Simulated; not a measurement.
# Run report: SrLi6, single-point calculation

SrLi6 (P-3m1, 7 atoms in the cell), computed with DFT PBE, scalar-relativistic, plane waves, PAW, no spin polarisation.

The structure was made by a generator, so it may or may not be a known phase. Figures and captions count atoms from 1; the log counts them from 0 in places.

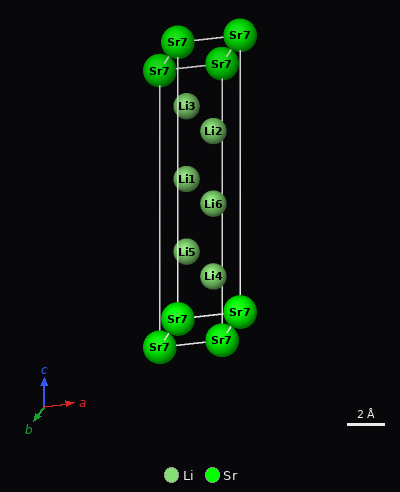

Fig. 1: The input geometry (spheres-only view of the cell of the calculation, seen at an oblique angle; atoms are numbered from 1 in the order of the input). An atom can appear more than once, as a periodic image.

### The input
```yaml
crystal:
  lattice:
    - [3.5543367916, 0.0, 0.0]
    - [-1.7771683958, 3.0781459551, 0.0]
    - [0.0, 0.0, 17.2823846914]
  atoms:
    - { symbol: Li, position: [0.3333333333, 0.6666666667, 0.5657217263] }
    - { symbol: Li, position: [0.6666666667, 0.3333333333, 0.6966296656] }
    - { symbol: Li, position: [0.3333333333, 0.6666666667, 0.8289198841] }
    - { symbol: Li, position: [0.6666666667, 0.3333333333, 0.1710801159] }
    - { symbol: Li, position: [0.3333333333, 0.6666666667, 0.3033703344] }
    - { symbol: Li, position: [0.6666666667, 0.3333333333, 0.4342782737] }
    - { symbol: Sr, position: [0.0, 0.0, 0.0] }
basis:
  ecutwfc: 420
kpoints:
  mp_grid: { grid: [6, 6, 2] }
hamiltonian:
  xc: pbe
scf:
  occupations: { method: gaussian, width: 0.2 }
  lower_state_search: "off"
output:
  forces: true
  stress: true
  eigenvalues: true
```

Hardware: 1 thread of Intel Xeon @ 2.50GHz (Skylake/Cascade Lake), 189 GiB of memory available, shared host.

Command:
```bash
dft run input.yaml --threads 1 --pin off --max-ram 2560MiB --backend cpu --events-out ev --progress --plain --runs-dir out
```

### The program's output
```
Engine: dft, x86_64-unknown-linux-gnu
Pseudopotentials: kind: paw
Pseudopotential: Li, paw, valence charge 3, recommended cutoff 420 eV (normal), Li.paw
Pseudopotential: Sr, paw, valence charge 10, recommended cutoff 420 eV (normal), Sr.paw
Functional definition: PBE
  parameter kappa = 0.804
  parameter beta = 0.06672455060314922
  exchange = pbe_x(kappa = kappa, mu = beta*pi^2/3)
  correlation = pbe_c(beta = beta)
Crystal: 7 atoms, lattice volume = 189.083 Å³
Basis set: ecut = 420 eV, 3663 PW (Γ), exchange–correlation on 48×48×240 points (8 copies of the dense FFT grid, shifted against one another)
Bands: 21, of which v1, the nominal top of the filled ones, is band 14 counted from 1 (13 counted from 0)
Symmetry: 12 space group operations
Space group: P-3m1 (ITA 164), of the structure as read, at distance tolerance 5.7e-5 Å
k-points: 14 of 72
Non-local potential: Li, projectors of the file, l = 0: 3, l = 1: 2, l = 2: 1
Non-local potential: Sr, projectors of the file, l = 0: 3, l = 1: 2, l = 2: 2
PAW form: soft (Blöchl's): semilocal exchange-correlation on the pseudo side does not see the compensation charge
PAW one-centre angular grid: Li, 110 points (default); XC on 64 Gauss nodes
PAW one-centre angular grid: Sr, 110 points (default); XC on 64 Gauss nodes
Initial density: superposition of atomic densities (neutral atoms: chi_scale 0, normalization atom), corrected by the library's trained network
Initial wavefunctions: pseudopotential atomic-orbital guess
Functional: x = pbe(κ = 0.804, μ = 0.2195149727645171), c = pbe(β = 0.06672455060314922)
SCF iter   1: F=—  HF=-4771.571457 eV  |F-HF|=—  |Δ(HF+E_count)|=         —  Δρ=5.71e-3  dr2=3.28e0  ethr=1.77e-3  ⟨swp⟩=8.1  Hψ=1749  notcnv=0
preconditioner: auto → Kerker (q_TF=auto, 1.984 Å⁻¹)  [metal: Δε(μ)=0.054 eV  Ē_g=3.036 eV  σ=0.200 eV  W_gap=0.15  n_scr=10 (ndim 8)  ℏωp=7.6 eV  f_vac=0.000  D(μ)=3.93/eV (n_scr^D=10)]
SCF iter   2: F=—  HF=-4771.498472 eV  |F-HF|=—  |Δ(HF+E_count)|=   7.30e-2  Δρ=1.94e-3  dr2=4.06e-1  ethr=1.77e-3  ⟨swp⟩=1.1  Hψ=407  notcnv=0
SCF iter   3: F=—  HF=-4771.486172 eV  |F-HF|=—  |Δ(HF+E_count)|=   1.23e-2  Δρ=6.61e-4  dr2=2.71e-2  ethr=1.45e-3  ⟨swp⟩=1.0  Hψ=284  notcnv=0  defer=1
SCF iter   4: F=—  HF=-4771.485127 eV  |F-HF|=—  |Δ(HF+E_count)|=   1.04e-3  Δρ=2.32e-4  dr2=3.14e-3  ethr=9.70e-5  ⟨swp⟩=1.0  Hψ=284  notcnv=0  defer=1
SCF iter   5: F=—  HF=-4771.485024 eV  |F-HF|=—  |Δ(HF+E_count)|=   1.02e-4  Δρ=5.22e-5  dr2=8.46e-5  ethr=1.12e-5  ⟨swp⟩=1.0  Hψ=284  notcnv=0  defer=1
SCF iter   6: F=—  HF=-4771.485014 eV  |F-HF|=—  |Δ(HF+E_count)|=   1.02e-5  Δρ=1.09e-5  dr2=7.85e-7  ethr=3.02e-7  ⟨swp⟩=1.0  Hψ=292  notcnv=0
SCF iter   7: F=-4771.485015 eV  HF=-4771.485015 eV  |F-HF|=2.10e-8  |Δ(HF+E_count)|=   2.92e-7  Δρ=2.13e-6  dr2=3.26e-8  ethr=3.57e-10  ⟨swp⟩=10.4  Hψ=1457  notcnv=0
SCF 1 converged in 7 iterations: F = -4771.485015 eV  dr2 = 3.26e-8
  greatest PAW one-centre occupation: 1.000 electrons in one spin orbital (limit 2), on the Li atom at site 3 (counted from 0), in its partial waves of l = 0
```

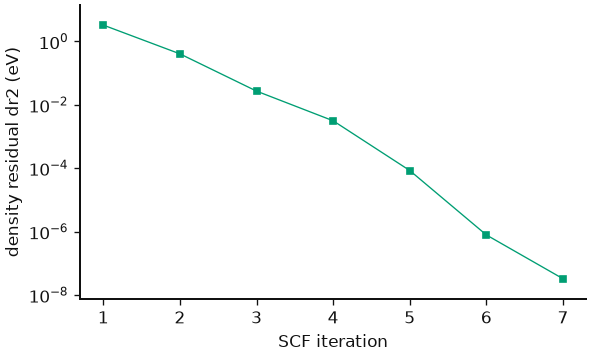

Fig. 2: Convergence of the self-consistent field: density residual dr2 against the SCF iteration. The residual falls at every step.

```
SCF converged after 7 iterations
Free energy (F): -4771.485015 eV
Harris-Foulkes:  -4771.485015 eV  (|F-HF|=2.10e-8)
Internal energy: -4771.415247 eV  (E = F + TS)
E sigma→0 (E₀):  -4771.450131 eV
Entropy (-TS):   -0.069768 eV (-9.967 meV/atom)
Fermi energy:    1.879286 eV
--- Per-component energies (eV) ---
  E_band       = -699.489523
  E_kinetic    = 368.791117
  E_local      = -2058.633586  (includes V_loc(G=0)·N_el)
  E_nonlocal   = 3.087920
  E_hartree    = 670.209732
  E_xc         = -231.347782
  E_vxc        = -236.715320  (∫ρ·V_xc dr)
  E_paw        = -2820.692211  (= ΣΔE_a)
  E_vpaw       = -116.441476  (= ΣTr[D̂ρ^β])
  E_aug_tail   = 0.000080  (compensation charges beyond the density's cutoff)
  E_ewald      = -702.830517
  E_smearing   = -0.069768  (= −TS)
  E_closure    = 0.000000  (closes the sum)
  Σ components = -4771.485015   (vs F -4771.485015, Δ=0.00e0)
--- Forces (eV/Å), atoms counted from 1 ---
  atom   1  Li     0.00000000    -0.00000000    -0.01049178
  atom   2  Li     0.00000000     0.00000000     0.00809737
  atom   3  Li    -0.00000000     0.00000000     0.00680230
  atom   4  Li    -0.00000000    -0.00000000    -0.00680230
  atom   5  Li     0.00000000    -0.00000000    -0.00809737
  atom   6  Li     0.00000000     0.00000000     0.01049178
  atom   7  Sr     0.00000000     0.00000000     0.00000000
  max |Σ_I F_I| component: 2.60e-18 eV/Å
--- Stress (GPa, compression-positive) ---
        0.144764       0.000000       0.000000
       -0.000000       0.144764       0.000000
        0.000000       0.000000      -0.299331
  P = ⅓ Tr σ = -0.0033 GPa (-0.033 kbar)
--- Band table (eV; the first three rows and the last of 14) ---
  k-point 0: bands = ["-45.0599", "-45.0598", "-45.0274", "-45.0189", "-44.9063", "-44.9063", "-34.1320", "-16.1369", "-15.7913", "-15.7913", "-1.5929", "-1.1491", "-0.9142", "0.0799", "0.4077", "1.9116", "2.2544", "3.3285", "4.9921", "4.9921", "6.7324"]
  k-point 1: bands = ["-45.0599", "-45.0598", "-45.0274", "-45.0189", "-44.9063", "-44.9063", "-34.1320", "-16.1369", "-15.7913", "-15.7913", "-1.5728", "-1.2683", "-0.6466", "-0.3337", "0.9534", "1.2982", "2.7963", "3.0902", "4.9921", "4.9921", "6.7369"]
  k-point 2: bands = ["-45.0593", "-45.0592", "-45.0265", "-45.0191", "-44.9058", "-44.9058", "-34.1075", "-16.1011", "-16.0162", "-15.8402", "-1.1046", "-0.7281", "-0.5777", "0.4998", "0.6877", "2.3205", "2.4379", "3.7247", "4.1410", "5.6539", "5.9496"]
  k-point 13: bands = ["-45.0571", "-45.0571", "-45.0216", "-45.0216", "-44.9043", "-44.9043", "-34.0204", "-16.3844", "-16.3844", "-15.9734", "2.5986", "2.6554", "2.6554", "2.7844", "2.8436", "2.8436", "3.1402", "3.1402", "3.2511", "3.2511", "3.7279"]
```

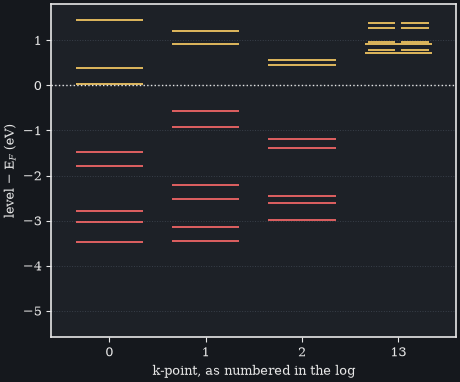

Fig. 3: Kohn–Sham levels near the Fermi level (dotted) at the few k-points that the log prints; levels within 0.02 eV of each other stand side by side. The system is metallic on the full mesh.

### Summary

```tsv
quantity	value
outcome	converged
space group (tolerance 0.01 Å)	P-3m1 (164)
electrons treated	28
free energy	−4771.4850 eV
Fermi energy	1.879 eV
gap on the k-point mesh	none (metallic)
pressure	0.00 GPa
largest force (length of the vector)	0.010 eV/Å
wall time	7.7 s
peak memory	0.41 GiB
```
